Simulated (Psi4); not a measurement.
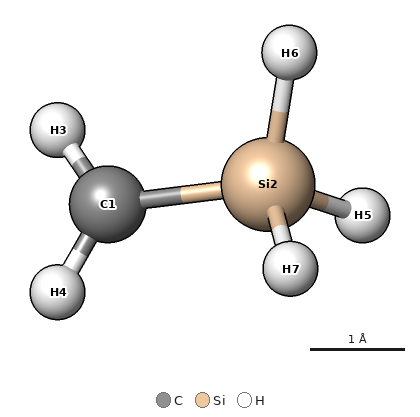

The structure as given in the input (ball-and-stick view, seen at an oblique angle; atoms are numbered from 1 in the order of the input).

**Single-point calculation of CH₅Si**

The run: single-point calculation of CH₅Si, multiplicity 2, SMILES [CH2][SiH3]. Method and program: MP2/cc-pV(T+d)Z, UHF, ZORA (Psi4 1.11).

The geometry comes from this level: PBE0-D4/def2-TZVP.

Input file (ch5si.json):
```
{
  "schema_name": "qcschema_input",
  "schema_version": 1,
  "molecule": {
    "schema_name": "qcschema_molecule",
    "schema_version": 2,
    "symbols": ["C", "Si", "H", "H", "H", "H", "H"],
    "geometry": [-0.32616673, -2.08436792, 0.08957302, 0.25001077, 1.3413276, -0.05480206, -2.15239806, -2.87654111, 0.58298051, 1.11172588, -3.46726949, -0.38512618, -0.36131564, 2.37462985, -2.6061213, -1.36003589, 2.68360007, 1.81753859, 2.95383091, 1.90030859, 0.46959694],
    "molecular_charge": 0,
    "molecular_multiplicity": 2
  },
  "driver": "energy",
  "model": {
    "method": "mp2",
    "basis": "cc-pV(T+d)Z"
  },
  "keywords": {
    "reference": "uhf",
    "scf_type": "df",
    "freeze_core": true,
    "mp2_type": "df",
    "relativistic": "zora"
  }
}
```

Machine: 1 thread of AMD EPYC (Zen 3), 192 GiB of memory available, shared host.

Launch command:
```bash
psi4 --qcschema ch5si.json -n 1 --memory 1600MB
```

The program's output:
```
Psi4 1.11 release

Relativistic analytic gradients are not implemented yet, re-routing to finite differences.

   => Loading Basis Set <=

    Name: CC-PV(T+D)Z
    Role: ORBITAL
    Keyword: BASIS

         ---------------------------------------------------------
                                   SCF
                              UHF Reference
                        1 Threads,   1525 MiB Core
         ---------------------------------------------------------

  ==> Geometry <==

    Molecular point group: c1
    Full point group: C1

    Geometry (in Bohr), charge = 0, multiplicity = 2:

       Center              X                  Y                   Z               Mass
    ------------   -----------------  -----------------  -----------------  -----------------
         C           -0.398892794578    -2.376116004629     0.102466115732    12.000000000000
         SI           0.177284705422     1.049579515371    -0.041908964268    27.976926534650
         H           -2.225124124578    -3.168289194629     0.595873605732     1.007825032230
         H            1.038999815422    -3.759017574629    -0.372233084268     1.007825032230
         H           -0.434041704578     2.082881765371    -2.593228204268     1.007825032230
         H           -1.432761954578     2.391851985371     1.830431685732     1.007825032230
         H            2.881104845422     1.608560505371     0.482490035732     1.007825032230

  Running in c1 symmetry.

  Rotational constants: A =      2.23180  B =      0.40239  C =      0.38621 [cm^-1]
  Rotational constants: A =  66907.57703  B =  12063.20013  C =  11578.32774 [MHz]
  Nuclear repulsion =   56.021931234496002

  Charge       = 0
  Multiplicity = 2
  Electrons    = 25
  Nalpha       = 13
  Nbeta        = 12

  ==> Algorithm <==

  SCF Algorithm Type is DF.
  DIIS enabled.
  MOM disabled.
  Fractional occupation disabled.
  Guess Type is SAD.
  Energy threshold   = 1.00e-08
  Density threshold  = 1.00e-08
  Integral threshold = 1.00e-12

  ==> Primary Basis <==

  Basis Set: CC-PV(T+D)Z
    Blend: CC-PV(T+D)Z
    Number of shells: 53
    Number of basis functions: 139
    Number of Cartesian functions: 155
    Spherical Harmonics?: true
    Max angular momentum: 3

   => Loading Basis Set <=

    Name: (CC-PV(T+D)Z AUX)
    Role: JKFIT
    Keyword: DF_BASIS_SCF

  ==> Integral Setup <==

  DFHelper Memory: AOs need 0.055 GiB; user supplied 1.118 GiB.
  SCF_SUBTYPE=INCORE selected. In-core MEM_DF algorithm will be used.
  Using in-core AOs.

  ==> MemDFJK: Density-Fitted J/K Matrices <==

    J tasked:                   Yes
    K tasked:                   Yes
    wK tasked:                   No
    Memory [MiB]:              1144
    Algorithm:                 Core
    Schwarz Cutoff:           1E-12
    Mask sparsity (%):       0.3105
    Fitting Condition:        1E-10

   => Auxiliary Basis Set <=

  Basis Set: (CC-PV(T+D)Z AUX)
    Blend: CC-PVTZ-JKFIT
    Number of shells: 112
    Number of basis functions: 350
    Number of Cartesian functions: 416
    Spherical Harmonics?: true
    Max angular momentum: 4

 OEINTS: Using relativistic (ZORA) kinetic integrals.

        ____  ____  ___  ___
       /_  / / __ \/ _ \/ _ |
        / /_/ /_/ / , _/ __ |
       /___/\____/_/|_/_/ |_|
      ========================

  ==> ZORA Details <==
    Total number of grid points: 1686025
    Total number of batches: 10848
    Using 1 thread(s)

  Minimum eigenvalue in the overlap matrix is 1.6677879983E-03.
  Reciprocal condition number of the overlap matrix is 2.8032161694E-04.
    Using symmetric orthogonalization.

  ==> Pre-Iterations <==

  SCF Guess: Superposition of Atomic Densities via on-the-fly atomic UHF (no occupation information).

   -------------------------
    Irrep   Nso     Nmo
   -------------------------
     A        139     139
   -------------------------
    Total     139     139
   -------------------------

  ==> Iterations <==

                           Total Energy        Delta E     RMS |[F,P]|

   @DF-UHF iter SAD:  -329.84126308022553   -3.29841e+02   0.00000e+00
   @DF-UHF iter   1:  -330.54279192745400   -7.01529e-01   2.22977e-03 DIIS/ADIIS
   @DF-UHF iter   2:  -330.61665787938557   -7.38660e-02   9.59426e-04 DIIS/ADIIS
   @DF-UHF iter   3:  -330.62980959440011   -1.31517e-02   2.87394e-04 DIIS/ADIIS
   @DF-UHF iter   4:  -330.63259228017552   -2.78269e-03   7.58240e-05 DIIS
   @DF-UHF iter   5:  -330.63278865239437   -1.96372e-04   3.66226e-05 DIIS
   @DF-UHF iter   6:  -330.63284333585773   -5.46835e-05   1.55535e-05 DIIS
   @DF-UHF iter   7:  -330.63285424856707   -1.09127e-05   4.68532e-06 DIIS
   @DF-UHF iter   8:  -330.63285506786269   -8.19296e-07   1.43804e-06 DIIS
   @DF-UHF iter   9:  -330.63285515091053   -8.30478e-08   4.37953e-07 DIIS
   @DF-UHF iter  10:  -330.63285515851288   -7.60235e-09   1.24804e-07 DIIS
   @DF-UHF iter  11:  -330.63285515913901   -6.26130e-10   3.90974e-08 DIIS
   @DF-UHF iter  12:  -330.63285515921592   -7.69091e-11   1.66446e-08 DIIS
   @DF-UHF iter  13:  -330.63285515923332   -1.73941e-11   7.24899e-09 DIIS
  Energy and wave function converged.

  ==> Post-Iterations <==

   @Spin Contamination Metric:   1.131183333E-02
   @S^2 Expected:                7.500000000E-01
   @S^2 Observed:                7.613118333E-01
   @S   Expected:                5.000000000E-01
   @S   Observed:                5.000000000E-01

    Orbital Energies [Eh]
    ---------------------

    Alpha Occupied:

       1A    -69.126093     2A    -11.245605     3A     -6.146348
       4A     -4.227560     5A     -4.227299     6A     -4.226692
       7A     -0.953214     8A     -0.704323     9A     -0.589717
      10A     -0.499224    11A     -0.495024    12A     -0.473950
      13A     -0.384613

    Alpha Virtual:

      14A      0.128875    15A      0.172638    16A      0.179652
      17A      0.194851    18A      0.199257    19A      0.202881
      20A      0.310083    21A      0.315451    22A      0.337612
      23A      0.368329    24A      0.389418    25A      0.398006
      26A      0.418952    27A      0.428353    28A      0.459654
      29A      0.512433    30A      0.528226    31A      0.618047
      32A      0.631272    33A      0.645179    34A      0.647984
      35A      0.684066    36A      0.754551    37A      0.794692
      38A      0.834288    39A      0.856671    40A      0.891330
      41A      0.984526    42A      1.013154    43A      1.039456
      44A      1.076610    45A      1.109149    46A      1.114100
      47A      1.126363    48A      1.178314    49A      1.194166
      50A      1.196639    51A      1.270102    52A      1.275965
      53A      1.354867    54A      1.381602    55A      1.400702
      56A      1.434809    57A      1.458302    58A      1.520915
      59A      1.584358    60A      1.594694    61A      1.604190
      62A      1.648689    63A      1.655509    64A      1.661762
      65A      1.742181    66A      1.756239    67A      1.800575
      68A      1.824065    69A      1.855021    70A      2.442617
      71A      2.491982    72A      2.633795    73A      2.650404
      74A      2.748737    75A      2.756694    76A      2.824611
      77A      2.865943    78A      2.991828    79A      2.999859
      80A      3.096808    81A      3.123345    82A      3.146874
      83A      3.257342    84A      3.259409    85A      3.306184
      86A      3.372162    87A      3.416304    88A      3.451054
      89A      3.453261    90A      3.477427    91A      3.544369
      92A      3.608079    93A      3.613884    94A      3.635720
      95A      3.652384    96A      3.690028    97A      3.693689
      98A      3.719577    99A      3.776505   100A      3.862503
     101A      3.870352   102A      3.896873   103A      3.953460
     104A      4.000990   105A      4.012214   106A      4.018513
     107A      4.053396   108A      4.094721   109A      4.112289
     110A      4.142550   111A      4.154090   112A      4.206690
     113A      4.222742   114A      4.282293   115A      4.303992
     116A      4.320430   117A      4.341584   118A      4.345837
     119A      4.386906   120A      4.458353   121A      4.488406
     122A      4.508888   123A      4.878441   124A      4.899607
     125A      4.997572   126A      5.065404   127A      5.106163
     128A      5.157885   129A      5.227304   130A      5.259958
     131A      5.316982   132A      5.512529   133A      5.556561
     134A      5.875932   135A      5.995786   136A      6.034429
     137A      6.071528   138A      6.218193   139A     11.622969

    Beta Occupied:

       1A    -69.126865     2A    -11.224498     3A     -6.147425
       4A     -4.228606     5A     -4.228159     6A     -4.228144
       7A     -0.868093     8A     -0.697397     9A     -0.576217
      10A     -0.475387    11A     -0.472477    12A     -0.471323

    Beta Virtual:

      13A      0.081857    14A      0.135197    15A      0.172383
      16A      0.194383    17A      0.198490    18A      0.202809
      19A      0.214790    20A      0.311293    21A      0.316038
      22A      0.337569    23A      0.389844    24A      0.394798
      25A      0.417812    26A      0.425636    27A      0.447048
      28A      0.461128    29A      0.539914    30A      0.597884
      31A      0.627580    32A      0.651746    33A      0.669643
      34A      0.677508    35A      0.690216    36A      0.758945
      37A      0.803145    38A      0.849642    39A      0.859761
      40A      0.915079    41A      0.987686    42A      1.025024
      43A      1.040309    44A      1.081831    45A      1.111032
      46A      1.122569    47A      1.136980    48A      1.194981
      49A      1.197291    50A      1.199537    51A      1.282694
      52A      1.291530    53A      1.360938    54A      1.392693
      55A      1.416676    56A      1.438142    57A      1.463532
      58A      1.524080    59A      1.591152    60A      1.600763
      61A      1.607114    62A      1.652827    63A      1.664342
      64A      1.666075    65A      1.747068    66A      1.763072
      67A      1.808326    68A      1.835512    69A      1.855519
      70A      2.496283    71A      2.528904    72A      2.637018
      73A      2.655538    74A      2.763931    75A      2.772115
      76A      2.834400    77A      2.885329    78A      3.018159
      79A      3.023169    80A      3.113887    81A      3.130312
      82A      3.161612    83A      3.259935    84A      3.292349
      85A      3.350520    86A      3.388396    87A      3.439744
      88A      3.454852    89A      3.472541    90A      3.487043
      91A      3.545413    92A      3.622672    93A      3.625828
      94A      3.643184    95A      3.664176    96A      3.692654
      97A      3.698405    98A      3.724664    99A      3.778577
     100A      3.865104   101A      3.875934   102A      3.899048
     103A      3.957529   104A      4.002377   105A      4.014867
     106A      4.020495   107A      4.055885   108A      4.098418
     109A      4.115022   110A      4.143351   111A      4.156033
     112A      4.208438   113A      4.223951   114A      4.284308
     115A      4.308380   116A      4.319024   117A      4.342411
     118A      4.347618   119A      4.386351   120A      4.459792
     121A      4.489598   122A      4.511143   123A      4.880076
     124A      4.900100   125A      5.001551   126A      5.077877
     127A      5.107987   128A      5.159346   129A      5.235702
     130A      5.271425   131A      5.321924   132A      5.513697
     133A      5.560729   134A      5.877466   135A      5.996876
     136A      6.035774   137A      6.072279   138A      6.220588
     139A     11.638585

    Final Occupation by Irrep:
              A
    DOCC [    12 ]
    SOCC [     1 ]
    NA   [    13 ]
    NB   [    12 ]

  @DF-UHF Final Energy:  -330.63285515923332

   => Energetics <=

    Nuclear Repulsion Energy =             56.0219312344960017
    One-Electron Energy =                -567.2653174998674785
    Two-Electron Energy =                 180.6105311061381826
    Total Energy =                       -330.6328551592333156

  UHF NO Occupations:
  HONO-2 :   11  A 1.9992056
  HONO-1 :   12  A 1.9962453
  HONO-0 :   13  A 1.0000000
  LUNO+0 :   14  A 0.0037547
  LUNO+1 :   15  A 0.0007944
  LUNO+2 :   16  A 0.0007091
  LUNO+3 :   17  A 0.0003782

Computation Completed

Properties will be evaluated at   0.000000,   0.000000,   0.000000 [a0]

Properties computed using the SCF density matrix

 Multipole Moments:

 ------------------------------------------------------------------------------------
     Multipole            Electronic (a.u.)      Nuclear  (a.u.)        Total (a.u.)
 ------------------------------------------------------------------------------------

 L = 1.  Multiply by 2.5417464519 to convert [e a0] to [Debye]
 Dipole X            :          0.0341034           -0.0831940           -0.0490906
 Dipole Y            :          0.1125880           -0.4065953           -0.2940073
 Dipole Z            :          0.0403486           -0.0285948            0.0117539
 Magnitude           :                                                    0.2983091

 ------------------------------------------------------------------------------------

	total time  =         96 seconds =       1.60 minutes

  //>>>>>>>>>>>>>>>>>>>>>>>>>>>>>>>>>>>//
  //               DFMP2               //
  //<<<<<<<<<<<<<<<<<<<<<<<<<<<<<<<<<<<//

   => Loading Basis Set <=

    Name: (CC-PV(T+D)Z AUX)
    Role: RIFIT
    Keyword: DF_BASIS_MP2

	 --------------------------------------------------------
	                          DF-MP2
	      2nd-Order Density-Fitted Moller-Plesset Theory
	              UMP2 Wavefunction,   1 Threads

	 --------------------------------------------------------

	 --------------------------------------------------------
	                 NBF =   139, NAUX =   353
	 --------------------------------------------------------
	   CLASS    FOCC     OCC    AOCC    AVIR     VIR    FVIR
	   ALPHA       6      13       7     126     126       0
	    BETA       6      12       6     127     127       0
	 --------------------------------------------------------

	-----------------------------------------------------------
	 ==================> DF-MP2 Energies <====================
	-----------------------------------------------------------
	 Reference Energy          =    -330.6328551592333156 [Eh]
	 Singles Energy            =      -0.0000000000000000 [Eh]
	 Same-Spin Energy          =      -0.0474083774158396 [Eh]
	 Opposite-Spin Energy      =      -0.2294371084818275 [Eh]
	 Correlation Energy        =      -0.2768454858976671 [Eh]
	 Total Energy              =    -330.9097006451310108 [Eh]
	-----------------------------------------------------------
	 ================> DF-SCS-MP2 Energies <==================
	-----------------------------------------------------------
	 SCS Same-Spin Scale       =       0.3333333333333333 [-]
	 SCS Opposite-Spin Scale   =       1.2000000000000000 [-]
	 SCS Same-Spin Energy      =      -0.0158027924719465 [Eh]
	 SCS Opposite-Spin Energy  =      -0.2753245301781930 [Eh]
	 SCS Correlation Energy    =      -0.2911273226501396 [Eh]
	 SCS Total Energy          =    -330.9239824818834563 [Eh]
	-----------------------------------------------------------

	total time  =          1 seconds =       0.02 minutes

    Psi4 run time: 0:01:36.44
```

File result.json:
```
{
 "driver": "energy",
 "model": {
  "method": "mp2",
  "basis": "cc-pV(T+d)Z"
 },
 "success": true,
 "return_result": -330.909700645131,
 "properties": {
  "calcinfo_nbasis": 139,
  "calcinfo_nmo": 139,
  "calcinfo_nalpha": 13,
  "calcinfo_nbeta": 12,
  "calcinfo_natom": 7,
  "nuclear_repulsion_energy": 56.021931234496,
  "return_energy": -330.909700645131,
  "scf_one_electron_energy": -567.2653174998675,
  "scf_two_electron_energy": 180.61053110613818,
  "scf_dipole_moment": [-0.049090602471866945, -0.29400728102464213, 0.01175387579284011],
  "scf_total_energy": -330.6328551592333,
  "scf_iterations": 13,
  "mp2_same_spin_correlation_energy": -0.04740837741583959,
  "mp2_opposite_spin_correlation_energy": -0.22943710848182752,
  "mp2_singles_energy": -7.165522851993115e-27,
  "mp2_doubles_energy": -0.2768454858976671,
  "mp2_correlation_energy": -0.2768454858976671,
  "mp2_total_energy": -330.909700645131
 }
}
```

Results in brief:

```csv
quantity,value
outcome,converged
total energy,−330.909701 hartree
SCF energy,−330.632855 hartree
MP2 energy,−330.909701 hartree
correlation energy,−0.276845 hartree
basis functions,139
⟨S²⟩,0.761
wall time,99 s
peak memory,0.52 GiB
```
